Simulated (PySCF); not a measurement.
**C$_{4}$H$_{12}$OSSi: NMR shielding calculation**

C$_{4}$H$_{12}$OSSi, SMILES CCS[SiH2]COC, computed with GIAO PBE0/pcSseg-1 NMR shielding, non-relativistic, gas phase (PySCF 2.14.0).

The geometry comes from this level: GFN2-xTB. It belongs to a series of runs on one base structure; here: H on S replaced by C2H5. Figures and captions count atoms from 1; the log counts them from 0 in places.

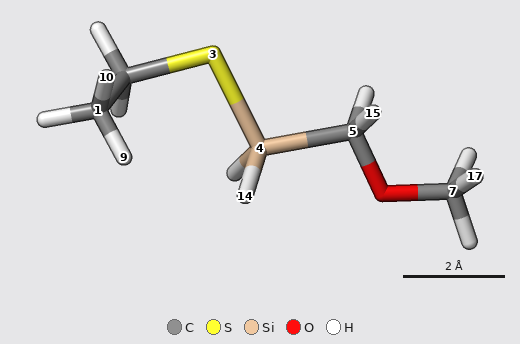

The structure (stick view, seen at a tilt; atoms are numbered from 1 in the order of the input). Bond lengths as drawn: C–C 1.51 Å, C–H 1.09 to 1.10 Å, C–O 1.40 to 1.41 Å, C–S 1.83 Å, C–Si 1.89 Å, H–Si 1.46 Å and S–Si 2.14 Å.

Input:
```
{"job": {"kind": "nmr", "xc": "PBE0", "basis": "pcSseg-1"}, "charge": 0, "multiplicity": 1}
C      3.511730     0.482578    -0.549395
C      2.885958    -0.841802    -0.163082
S      1.446805    -0.634476     0.952277
Si    -0.086130    -0.111443    -0.449481
C     -1.704431    -0.031537     0.530927
O     -2.698999     0.245272    -0.432464
C     -3.986702     0.354773     0.117276
H      4.400530     0.308061    -1.152583
H      2.812657     1.085347    -1.123490
H      3.797731     1.036013     0.341389
H      2.549277    -1.396247    -1.037208
H      3.590157    -1.452903     0.399163
H     -0.132242    -1.158026    -1.468247
H      0.200798     1.186911    -1.058447
H     -1.685239     0.755398     1.297663
H     -1.924794    -0.975195     1.048995
H     -4.038497     1.177844     0.841122
H     -4.280742    -0.574293     0.621591
H     -4.667672     0.552974    -0.708305
```

The first line tells a small driver script what to run in PySCF; the rest is the geometry in Å.

Run as:
```bash
OMP_NUM_THREADS=1 python <driver script> task.json out
```

Log:
```
coarse grid: 16120 points
cycle   1  E = -921.8419753034  dE =  5.055e-01  |g| = 5.601e-01  |ddm| = 3.712e+00
cycle   2  E = -921.7955102497  dE =  4.647e-02  |g| = 7.676e-01  |ddm| = 1.153e+00
cycle   3  E = -921.9074860636  dE = -1.120e-01  |g| = 8.669e-02  |ddm| = 6.779e-01
cycle   4  E = -921.9087583270  dE = -1.272e-03  |g| = 3.209e-02  |ddm| = 9.747e-02
cycle   5  E = -921.9089898776  dE = -2.316e-04  |g| = 5.112e-03  |ddm| = 3.576e-02
cycle   6  E = -921.9089955747  dE = -5.697e-06  |g| = 1.152e-03  |ddm| = 6.481e-03
final grid: 144176 points
cycle   7  E = -921.9630326682  dE = -3.010e-05  |g| = 1.245e-02  |ddm| = 2.576e-02
cycle   8  E = -921.9630085359  dE =  2.413e-05  |g| = 1.672e-02  |ddm| = 1.902e-02
cycle   9  E = -921.9630647795  dE = -5.624e-05  |g| = 1.317e-03  |ddm| = 1.107e-02
cycle  10  E = -921.9630651393  dE = -3.598e-07  |g| = 1.659e-04  |ddm| = 1.208e-03
cycle  11  E = -921.9630651447  dE = -5.361e-09  |g| = 7.181e-05  |ddm| = 2.531e-04
cycle  12  E = -921.9630651459  dE = -1.216e-09  |g| = 2.259e-05  |ddm| = 8.922e-05
cycle  13  E = -921.9630651460  dE = -1.073e-10  |g| = 4.323e-06  |ddm| = 1.889e-05
```

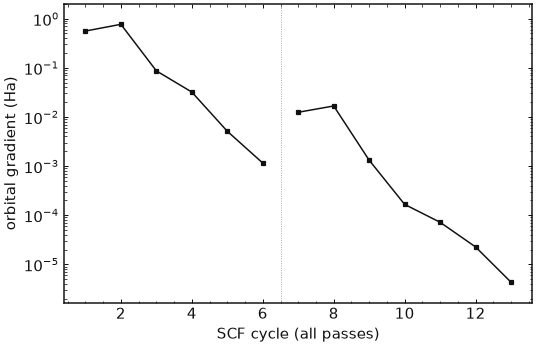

Convergence of the self-consistent field: orbital gradient against the SCF cycle. The dotted line marks the change from a coarse to the final integration grid. The first 6 cycles use a coarse grid, the final grid takes over at cycle 7, and the field converges after 13 cycles in all.

```
converged SCF energy = -921.9630651460

GIAO shielding tensors (ppm)
atom      isotropic    diamagn.    paramagn.     s11        s22        s33       span
  0 C      166.822     247.001     -80.179    148.070    166.519    185.876     37.805
  1 C      157.294     252.524     -95.230    138.346    158.728    174.809     36.463
  2 S      665.715    1061.483    -395.768    502.014    593.130    902.000    399.986
  3 Si     378.734     881.441    -502.707    338.899    375.301    422.001     83.102
  4 C      123.175     253.943    -130.767     84.660     97.288    187.579    102.919
  5 O      335.119     399.174     -64.055    320.461    332.234    352.663     32.201
  6 C      121.303     241.313    -120.010     89.637     90.478    183.793     94.156
  7 H       30.391      26.486       3.906     25.470     27.131     38.573     13.104
  8 H       30.285      30.288      -0.003     25.189     30.713     34.955      9.765
  9 H       30.440      29.212       1.228     26.412     28.722     36.186      9.774
 10 H       29.288      32.146      -2.858     23.737     28.780     35.347     11.609
 11 H       29.041      30.661      -1.621     22.446     27.928     36.749     14.303
 12 H       26.967      30.906      -3.939     23.206     25.895     31.800      8.594
 13 H       26.739      30.965      -4.226     22.260     26.744     31.214      8.954
 14 H       28.344      33.762      -5.418     24.648     28.358     32.025      7.376
 15 H       28.308      33.389      -5.081     24.549     28.301     32.073      7.524
 16 H       28.417      27.649       0.768     24.707     26.172     34.371      9.665
 17 H       28.436      27.397       1.039     24.766     26.161     34.380      9.614
 18 H       27.788      26.966       0.822     23.726     25.114     34.524     10.798
```

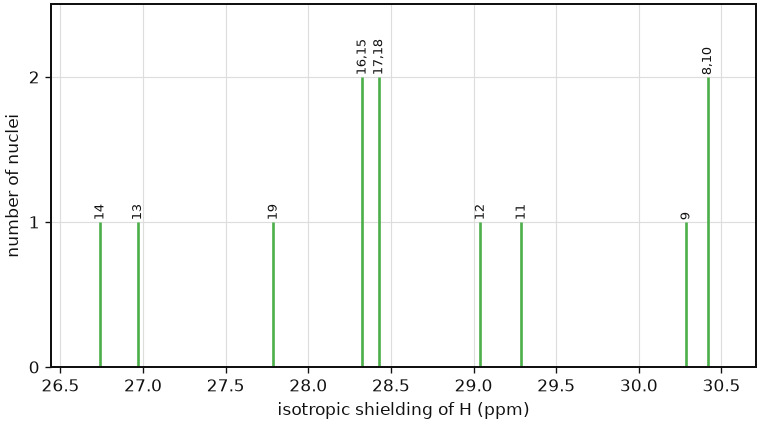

Isotropic shieldings of the hydrogen nuclei in this fixed geometry, labelled by atom number; shielding grows to the right, so chemical shift grows to the left. The least shielded is H14 (26.7 ppm), the most shielded H10 (30.4 ppm).

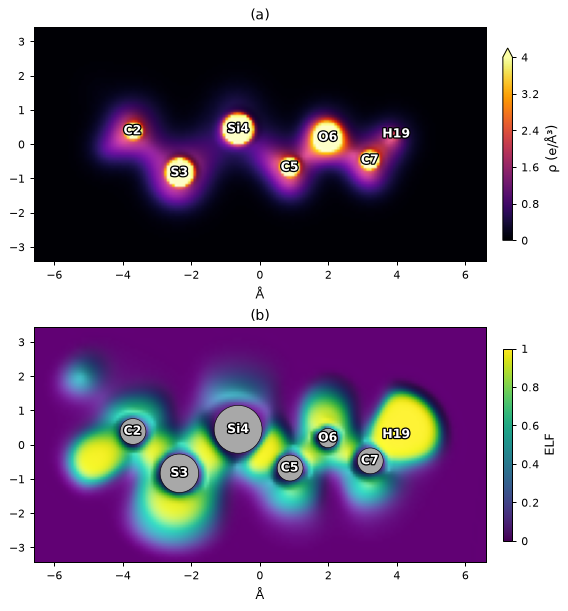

(a) total electron density; (b) ELF on the plane of atoms S3, Si4 and C5. Grey discs, where drawn, cover atomic cores. Atoms in the plane: C, S, Si, O and H. C–S (1.83 Å): ρ at the midpoint is about 1.2 e/Å³; the ELF peaks at about 0.90 between the atoms (a shared electron pair).

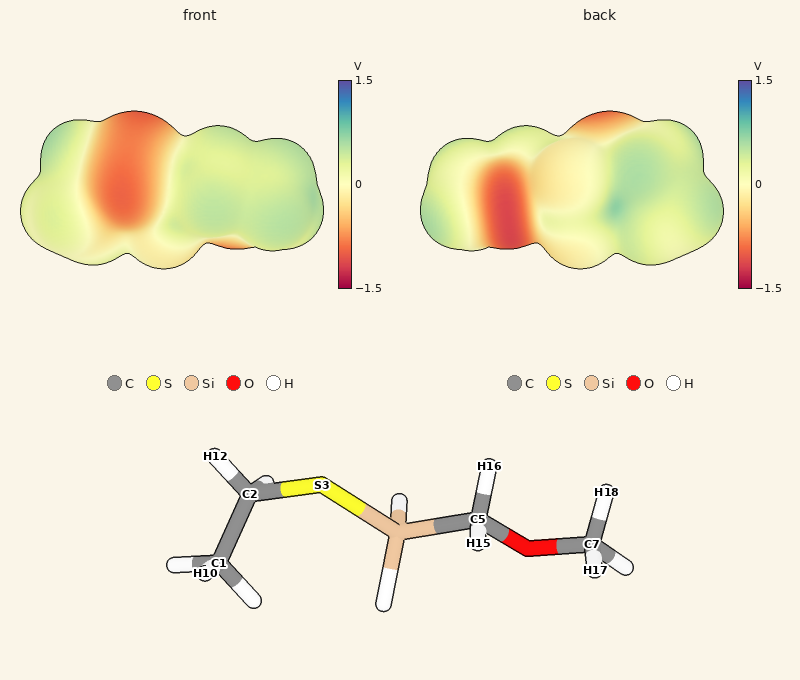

The molecular electrostatic potential painted on the density surface at 0.001 e/bohr³, seen face on and from behind; red is negative and blue positive. The bare structure is drawn below in the same view. Its dipole moment is 0.35 D.

Results in brief:

```csv
quantity,value
outcome,converged
total energy,−921.963065 hartree
HOMO,−6.75 eV
LUMO,0.36 eV
dipole moment,0.35 D
"isotropic shielding, C",121.3 to 166.8 ppm
"isotropic shielding, S",665.7 ppm
"isotropic shielding, Si",378.7 ppm
"isotropic shielding, O",335.1 ppm
"isotropic shielding, H",26.7 to 30.4 ppm
hardware,"1 CPU thread, shared host"
wall time,41 s
peak memory,0.89 GiB
```

Hardware: one thread of Arm Neoverse V1. The machine was shared with other jobs.
